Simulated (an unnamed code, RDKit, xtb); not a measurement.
# Isomers of C6H5BrS, a sample narrowed down

A sample of isomers of C6H5BrS is drawn. Aim: find which of them has the lowest free energy at 298.15 K, then its properties. The sample is small against all isomers, and the most stable one of this formula need not be in it.

The funnel: GFN2-xTB relaxations, single points with a density functional, relaxations at B3LYP/def2-SVP, harmonic vibrations (at GFN2-xTB), and a last energy at a higher level. All values are calculated.

## Step 1: Candidates

Isomers were taken from a list of plausible structures; this is a sample, not all of them. That gives 7 candidates.

| label | SMILES | spin |
| --- | --- | --- |
| c061 | C#CCC(=S)C(=C)Br | singlet |
| c300 | S=C=C[C@@H]1C=C[C@H]1Br | singlet |
| c389 | Sc1ccccc1Br | singlet |
| c661 | Sc1ccc(Br)cc1 | singlet |
| c838 | C=Cc1ccc(Br)s1 | singlet |
| c905 | C=CC#CC(=S)CBr | singlet |
| c993 | C=Cc1cc(Br)cs1 | singlet |

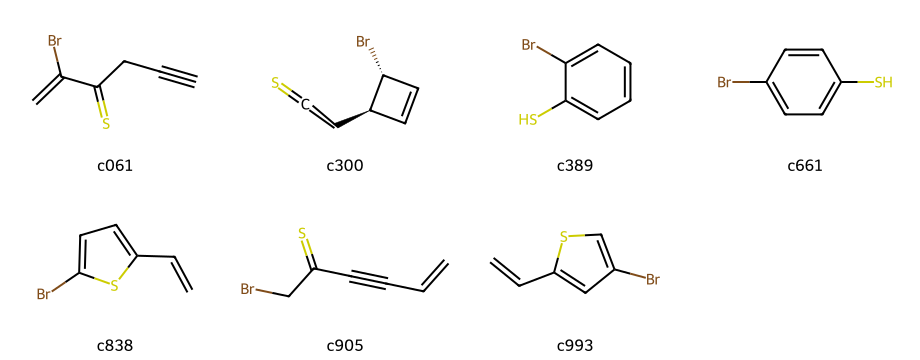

Structural formulas of the candidates.

Candidates are built by distance geometry, with a force field where one applies, in up to four conformers (letters a to d).

## Step 2: Search with GFN2-xTB

All 11 starts are relaxed the same way. One of them, c905a (taken from a list of plausible isomers, embedded by distance geometry and MMFF94), in full:

start.xyz

```xyz
13
c905a
C      1.981869    -0.986397    -1.128287
C      0.971197    -1.875089    -1.402100
C     -0.110580    -1.999989    -0.617138
C     -1.140717    -2.089635     0.064962
C     -2.283045    -2.148610     0.887522
C     -2.208403    -1.840549     2.342470
Br    -2.319952     0.087057     2.482091
S     -3.734325    -2.696138     0.172257
H      2.827907    -0.903198    -1.735326
H      1.937812    -0.321463    -0.256069
H      1.103900    -2.505913    -2.271329
H     -3.024835    -2.227593     2.923203
H     -1.234236    -2.180590     2.771563
```

Started as:

```sh
$ xtb start.xyz --gfn 2 --opt
```

Log, cut to the lines that bear on the results:

```text
* xtb version 6.7.1
[...]
          :  # basis functions                  49          :
[...]
          :  # electrons                        42          :
[...]
          :  Hamiltonian                  GFN2-xTB          :
[...]
          :  net charge                          0          :
          :  unpaired electrons                  0          :
[...]
   *** convergence criteria satisfied after 15 iterations ***
[...]
   *** GEOMETRY OPTIMIZATION CONVERGED AFTER 36 ITERATIONS ***
[...]
   *** convergence criteria satisfied after 3 iterations ***
[...]
         ::                     SUMMARY                     ::
         :::::::::::::::::::::::::::::::::::::::::::::::::::::
         :: total energy             -22.608885056171 Eh    ::
         :: gradient norm              0.000356342414 Eh/a0 ::
         :: HOMO-LUMO gap              1.086895518537 eV    ::
         ::.................................................::
         :: SCC energy               -22.958660932135 Eh    ::
         :: -> isotropic ES            0.011226084640 Eh    ::
         :: -> anisotropic ES         -0.001707223901 Eh    ::
         :: -> anisotropic XC          0.014710656361 Eh    ::
         :: -> dispersion             -0.011212670872 Eh    ::
         :: repulsion energy           0.349775875964 Eh    ::
         :: add. restraining           0.000000000000 Eh    ::
         :: total charge              -0.000000000000 e     ::
         :::::::::::::::::::::::::::::::::::::::::::::::::::::
[...]
        21        2.0000           -0.3733624             -10.1597 (HOMO)
        22                         -0.3334198              -9.0728 (LUMO)
[...]
     #   Z          covCN         q      C6AA      α(0)
     1   6          2.851    -0.062    29.533     8.907
     2   6          2.887     0.002    27.990     8.674
     3   6          1.980     0.009    30.837     8.968
     4   6          2.065    -0.023    31.552     9.074
     5   6          2.985     0.112    25.530     8.288
     6   6          3.805     0.023    20.187     6.396
     7  35          0.975    -0.176   189.886    22.218
     8  16          1.126    -0.235   149.217    20.656
     9   1          0.926     0.059     2.216     2.328
    10   1          0.926     0.067     2.116     2.275
    11   1          0.925     0.065     2.144     2.290
    12   1          0.926     0.081     1.969     2.194
    13   1          0.926     0.079     1.985     2.203
[...]
     #   Z sym  total        # sym  WBO       # sym  WBO       # sym  WBO
 ---------------------------------------------------------------------------
     1   6      3.913 --     2      1.831     9      0.976    10      0.975
                             4      0.112
     2   6      3.991 --     1      1.831     3      1.176    11      0.945
     3   6      3.973 --     4      2.543     2      1.176     8      0.174
     4   6      3.981 --     3      2.543     5      1.241     1      0.112
     5   6      3.975 --     8      1.645     4      1.241     6      1.020
     6   6      3.955 --     5      1.020    12      0.965     7      0.955
                            13      0.948
     7  35      1.032 --     6      0.955
     8  16      1.958 --     5      1.645     3      0.174
     9   1      0.996 --     1      0.976
    10   1      0.995 --     1      0.975
    11   1      0.993 --     2      0.945
[...]
molecular dipole:
                 x           y           z       tot (Debye)
 q only:        1.092       0.090      -0.249
   full:        0.832      -0.402      -0.291       2.463
molecular quadrupole (traceless):
[...]
          | TOTAL ENERGY              -22.608885056171 Eh   |
          | GRADIENT NORM               0.000356342414 Eh/α |
          | HOMO-LUMO GAP               1.086895518537 eV   |
           -------------------------------------------------
[...]
```

## Step 3: What the search left

11 of the 11 relaxations converged; 1 ended on a minimum already found. 10 distinct structures remain:

| label | start | SMILES after | spin | energy (kcal/mol) |
| --- | --- | --- | --- | --- |
| c661a | drawn | Sc1ccc(Br)cc1 | singlet | 0.0 |
| c389a | drawn | Sc1ccccc1Br | singlet | 1.3 |
| c993b | drawn | C=Cc1cc(Br)cs1 | singlet | 19.5 |
| c993a | drawn | C=Cc1cc(Br)cs1 | singlet | 20.3 |
| c838b | drawn | C=Cc1ccc(Br)s1 | singlet | 22.1 |
| c838a | drawn | C=Cc1ccc(Br)s1 | singlet | 23.0 |
| c300a | drawn | S=C=C[C@@H]1C=C[C@H]1Br | singlet | 62.0 |
| c300b | drawn | S=C=C[C@@H]1C=C[C@H]1Br | singlet | 62.1 |
| c905a | drawn | C=CC#CC(=S)CBr | singlet | 64.0 |
| c061b | drawn | C#CCC(=S)C(=C)Br | singlet | 69.6 |

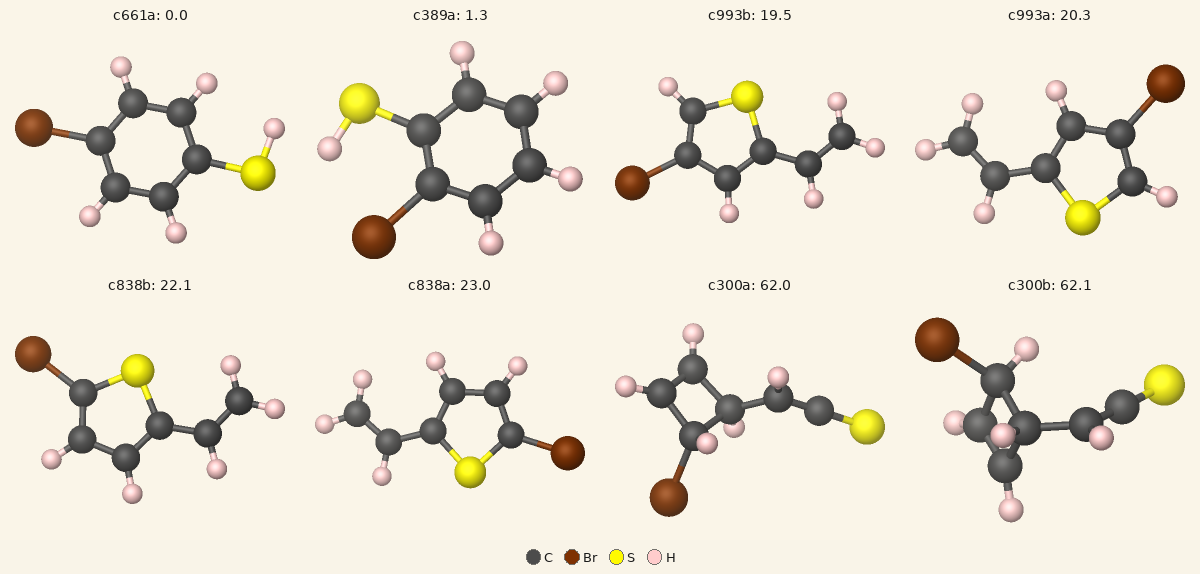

The 8 lowest minima that did not fall apart, with their GFN2-xTB energies in kcal/mol.

## Step 4: Screening with a density functional

A choice of the minima (the low ones first, few conformers of a pattern, up to a cap) and the lowest that fell apart get a single point at r2SCAN-D4/def2-SVP on the tight-binding geometry, and one at HF/STO-3G for comparison. The lowest singlets are also tried as triplets at the same geometry (label ending in t). The first, c661a:

input.yaml

```yaml
crystal:
  periodic: [false, false, false]
  atoms:
    - {symbol: C, position_ang: [-0.071965, 0.852580, -1.713620]}
    - {symbol: C, position_ang: [-0.394878, -0.485738, -1.510683]}
    - {symbol: C, position_ang: [-0.242563, -1.054649, -0.262394]}
    - {symbol: C, position_ang: [0.234484, -0.279454, 0.782676]}
    - {symbol: C, position_ang: [0.558336, 1.053219, 0.593750]}
    - {symbol: C, position_ang: [0.404289, 1.619831, -0.657416]}
    - {symbol: Br, position_ang: [0.448372, -1.059225, 2.507181]}
    - {symbol: S, position_ang: [-0.283936, 1.525481, -3.330453]}
    - {symbol: H, position_ang: [0.116456, 2.759164, -3.027196]}
    - {symbol: H, position_ang: [-0.765229, -1.075629, -2.334687]}
    - {symbol: H, position_ang: [-0.492592, -2.091793, -0.101732]}
    - {symbol: H, position_ang: [0.928663, 1.646683, 1.415348]}
    - {symbol: H, position_ang: [0.657143, 2.659309, -0.806551]}
basis:
  gaussian:
    orbitals: def2-SVP
total_charge: 0
hamiltonian:
  xc: r2scan
  dispersion: d4
scf:
  lower_state_search: "off"
```

Started as:

```sh
$ dft run input.yaml --threads 4 --pin off --max-ram 7830MiB --events-out events.jsonl --progress --plain --runs-dir runs
```

Log, cut to the lines that bear on the results:

```text
Warning: RAYON_NUM_THREADS=4 ignored (pool sized by the plan → 4); use --threads N
Functional definition: r2SCAN
  name "r2SCAN"
[...]
1788 factors; their error is unknown
[...]
mean field -87164.03022586 eV, -3203.2190288986 hartree, gradient 5.4e-6 eV, S^2 0.000000; 0 other end points of the search recorded, 0 dependent functions left out
reference -87164.03023536 eV, -3203.2190292479 hartree; 46, 46 occupied and 113, 113 virtual orbitals, 1788 factors
Total energy: -87164.14835948 eV, -3203.2233702292 hartree
Checks for a lower state left out: stability, starts, cluster_reference, orbital_swaps, neighbouring_geometries, increment
```

It took 3.3 s on 4 threads of Arm Neoverse V1, shared host; peak memory 0.24 GiB.

Relative energies in kcal/mol, each column from its lowest structure that stays in one piece:

| label | SMILES | spin | GFN2-xTB | HF/STO-3G | r2SCAN-D4/def2-SVP |
| --- | --- | --- | --- | --- | --- |
| c389a | Sc1ccccc1Br | singlet | 1.3 | 1.3 | 0.0 |
| c661a | Sc1ccc(Br)cc1 | singlet | 0.0 | 0.0 | 0.4 |
| c993b | C=Cc1cc(Br)cs1 | singlet | 19.5 | 22.5 | 20.9 |
| c993a | C=Cc1cc(Br)cs1 | singlet | 20.3 | 23.5 | 22.0 |
| c838b | C=Cc1ccc(Br)s1 | singlet | 22.1 | 23.0 | 22.4 |
| c838a | C=Cc1ccc(Br)s1 | singlet | 23.0 | 24.0 | 23.9 |
| c993bt | C=Cc1cc(Br)cs1 | triplet | – | – | 83.2 |
| c661at | Sc1ccc(Br)cc1 | triplet | – | – | 84.9 |
| c389at | Sc1ccccc1Br | triplet | – | – | 87.6 |

## Step 5: Relaxing the best candidates

3 candidates are relaxed at B3LYP/def2-SVP (chosen among the lowest in one piece). The first, c389a:

input.yaml

```yaml
crystal:
  periodic: [false, false, false]
  atoms:
    - {symbol: C, position_ang: [-0.348432, 1.056668, -1.449637]}
    - {symbol: C, position_ang: [-0.572409, -0.312853, -1.588993]}
    - {symbol: C, position_ang: [-0.095367, -1.213342, -0.659614]}
    - {symbol: C, position_ang: [0.621259, -0.762660, 0.437966]}
    - {symbol: C, position_ang: [0.852800, 0.590940, 0.593370]}
    - {symbol: C, position_ang: [0.372669, 1.494141, -0.340923]}
    - {symbol: Br, position_ang: [0.746119, 3.348072, -0.036499]}
    - {symbol: S, position_ang: [-1.012799, 2.092603, -2.709550]}
    - {symbol: H, position_ang: [-0.576101, 3.247400, -2.209744]}
    - {symbol: H, position_ang: [-1.131062, -0.652554, -2.447771]}
    - {symbol: H, position_ang: [-0.283134, -2.267531, -0.791816]}
    - {symbol: H, position_ang: [0.998042, -1.457540, 1.171627]}
    - {symbol: H, position_ang: [1.408018, 0.957118, 1.443445]}
basis:
  gaussian: {orbitals: def2-SVP}
hamiltonian: {xc: {name: B3LYP}}
relax: {f_tol: 0.006}
scf: {lower_state_search: "off"}
total_charge: 0
```

Started as:

```sh
$ dft run input.yaml --threads 4 --pin off --max-ram 7830MiB --events-out events.jsonl --progress --plain --runs-dir runs
```

Log, cut to the lines that bear on the results:

```text
Warning: RAYON_NUM_THREADS=4 ignored (pool sized by the plan → 4); use --threads N
[...]
Functional definition: B3LYP
  name "B3LYP"
[...]
1789 factors; integrals over basis functions are off by at most 3.6e-4 eV
[...]
mean field -87169.75455438 eV, -3203.4293940918 hartree, gradient 2.5e-6 eV, S^2 0.000000; 0 other end points of the search recorded, 0 dependent functions left out
[...]
reference -87169.75481259 eV, -3203.4294035807 hartree; 46, 46 occupied and 113, 113 virtual orbitals, 1789 factors
relax step   1: F+E_penalty+E_count = -87169.75455438 eV  Δ(F+E_penalty+E_count) = +0.000e0 eV  max|allowed force component| = 5.219e-1 eV/Å  Δτ_max = 0.0000 Å  (18 SCF iters, accepted)
[...]
relax step   4: F+E_penalty+E_count = -87169.80640154 eV  Δ(F+E_penalty+E_count) = -7.626e-5 eV  max|allowed force component| = 1.623e-2 eV/Å  Δτ_max = 0.0051 Å  (15 SCF iters, accepted)
[...]
Atom 4 at     0.861401     0.591487     0.607710 Å, force    -0.000409     0.002656    -0.000386 eV/Å
Atom 5 at     0.378182     1.504435    -0.336514 Å, force     0.001190    -0.001323     0.001623 eV/Å
Atom 6 at     0.751791     3.357927    -0.033521 Å, force     0.000183    -0.000429     0.000247 eV/Å
Atom 7 at    -1.023425     2.107021    -2.734524 Å, force     0.000433    -0.001959     0.001074 eV/Å
Atom 8 at    -0.590758     3.282472    -2.226221 Å, force     0.000491    -0.000371     0.001106 eV/Å
Atom 9 at    -1.140209    -0.671861    -2.462311 Å, force    -0.000541    -0.000110    -0.000010 eV/Å
Atom 10 at    -0.289432    -2.291065    -0.796227 Å, force     0.000172    -0.000367     0.000162 eV/Å
Atom 11 at     1.007153    -1.479245     1.192484 Å, force    -0.000078     0.000016     0.000454 eV/Å
Atom 12 at     1.423458     0.961426     1.466875 Å, force     0.000106    -0.000159     0.000221 eV/Å
Dipole moment:     0.049163    -0.192831     0.112064 e Å
Checks for a lower state left out: stability, starts, cluster_reference, orbital_swaps, neighbouring_geometries, increment
```

It took 18 s on 4 threads of Arm Neoverse V1, shared host; peak memory 0.48 GiB.

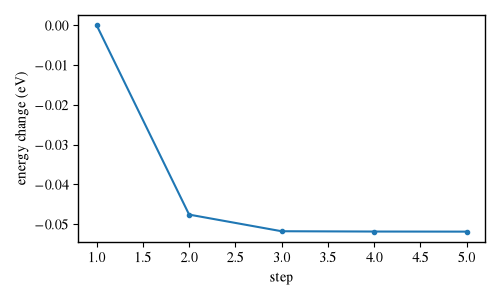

Energy along the run, all evaluated steps.

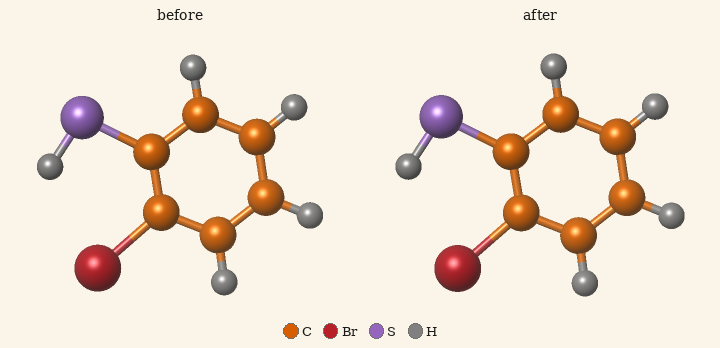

Before and after, at one scale.

After the run. Bond lengths: C1–C2 1.410 Å, C2–C3 1.392 Å, C3–C4 1.399 Å, C4–C5 1.395 Å, C1–C6 1.409 Å, C5–C6 1.399 Å, C6–Br7 1.915 Å, C1–S8 1.774 Å, S8–H9 1.352 Å, C2–H10 1.093 Å, C3–H11 1.093 Å, C4–H12 1.092 Å, C5–H13 1.091 Å. Some angles: C1–C2–C3 121.5°, C2–C1–C6 117.5°, C2–C1–S8 116.4°, C6–C1–S8 126.1°, C2–C3–C4 120.1°, C3–C4–C5 119.5°, C4–C5–C6 120.3°, C1–C6–C5 121.1°, C1–C6–Br7 121.7°, C5–C6–Br7 117.2°.

(Part 1 of 2 ends here.)
